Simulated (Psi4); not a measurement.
## Field calculation of PH₃

- system: PH₃
- method: MP2/6-31+G**, UHF, DKH3, in an applied electric field (Psi4 1.11)

The geometry comes from this level: PBE0-D4/def2-TZVP.

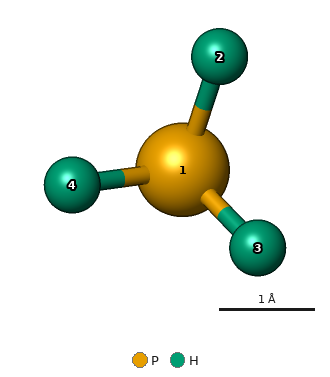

Figure 1. The input geometry (ball-and-stick view, seen at a tilt; atoms are numbered from 1 in the order of the input).

Input file (run.py)
```python
import psi4

psi4.set_memory('1600 MB')
psi4.set_num_threads(1)
psi4.core.set_output_file('output.dat', False)

molecule = psi4.geometry("""
P      0.65384524    -0.61699558    -0.62890085
H      1.19222821    -0.06425069     1.94074873
H     -1.90011962    -1.25288842    -0.10809233
H      0.05423514     1.93413469    -1.20356657
units au
symmetry c1
no_reorient
no_com
""")

psi4.set_options({
    'reference': 'uhf',
    'scf_type': 'cd',
    'freeze_core': True,
    'mp2_type': 'conv',
    'perturb_h': True,
    'perturb_with': 'dipole',
    'perturb_dipole': [0.0, 0.0, 0.02],
    'relativistic': 'dkh',
    'dkh_order': 3,
})

result, w = psi4.energy("mp2/6-31+G**x", molecule=molecule, return_wfn=True)
print('E =', round(result, 9))
```

Machine: 1 thread of Intel Xeon @ 3.00GHz (Skylake/Cascade Lake), 64 GiB of memory available, shared host.

Run as:
```bash
python run.py
```

Log
```
Relativistic analytic gradients are not implemented yet, re-routing to finite differences.
```

What the run reported

```csv
quantity,value
outcome,refused by the program
```

Some settings of this run were drawn to be unusual or wrong (basis set to 6-31+G**x (from 6-31+G**)). The program refused the input: “QcdbException BasisSetNotFound: BasisSet::construct: Unable to find a basis set for atom 1 for key BASIS among:”

The Psi4 run behind this (4 atoms in its input) lasted 1.3 s of wall time on one thread of Intel Xeon Platinum 8275CL (Skylake/Cascade Lake). The machine was shared with other jobs.
